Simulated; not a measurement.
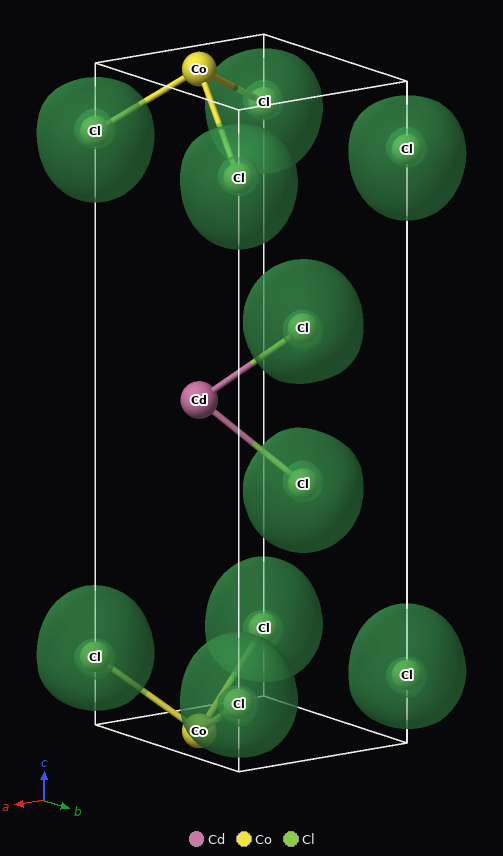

CdCoCl₄. Isosurface of the electron localisation function at 0.7 (green), seen at an oblique angle. Core shells and regions of very low density are left out. Sticks mark near contacts.

Space group P-6m2; a cell that goes back to a database of computed crystals (as listed there, or changed since), not necessarily the ambient phase; a generated structure, not necessarily the stable one; spin-polarised.

Method: DFT PBE, scalar-relativistic, plane waves, PAW.

Core electrons are frozen (PAW), and the valence fields are smoothed inside the atomic spheres.

```xyz
6
Lattice="3.5528 0.0000 0.0000 -1.7764 3.0768 0.0000 0.0000 0.0000 14.2656" Properties=species:S:1:pos:R:3 pbc="T T T"
Cd    1.7764    1.0256    7.1328
Co    1.7764    1.0256    0.0000
Cl    0.0000    2.0512    8.8066
Cl    0.0000    2.0512    5.4590
Cl    0.0000    0.0000   12.7968
Cl    0.0000    0.0000    1.4688
```

Q: Identify the bonds, lone pairs and shells in this picture.

A: At this value the surface marks out four regions wrapped around Cl (the valence shell of each), counted in one cell of 6 atoms. Regions shared between cells count once. Profiles from the grid: Co–Cl (2.52 Å): the ELF peaks at about 0.90 in the valence shell of Cl, 0.8 Å from its nucleus, and is about 0.40 at the midpoint. Cd–Cl (2.65 Å): the ELF peaks at about 0.85 in the valence shell of Cl, 0.8 Å from its nucleus, and drops to about 0.10 between the two atoms (no shared electron pair shows on this line).

The PBE cell relaxation behind this (6 atoms in its input) took 12 min (wall time) on one thread of Arm Neoverse V1, with a peak memory of 0.75 GiB. Launch command: `dft run input.yaml --threads 1 --pin off --max-ram 2560MiB --backend cpu --events-out ev --progress --plain --runs-dir out`. The host was shared, so the time is rough. The program was a development build.
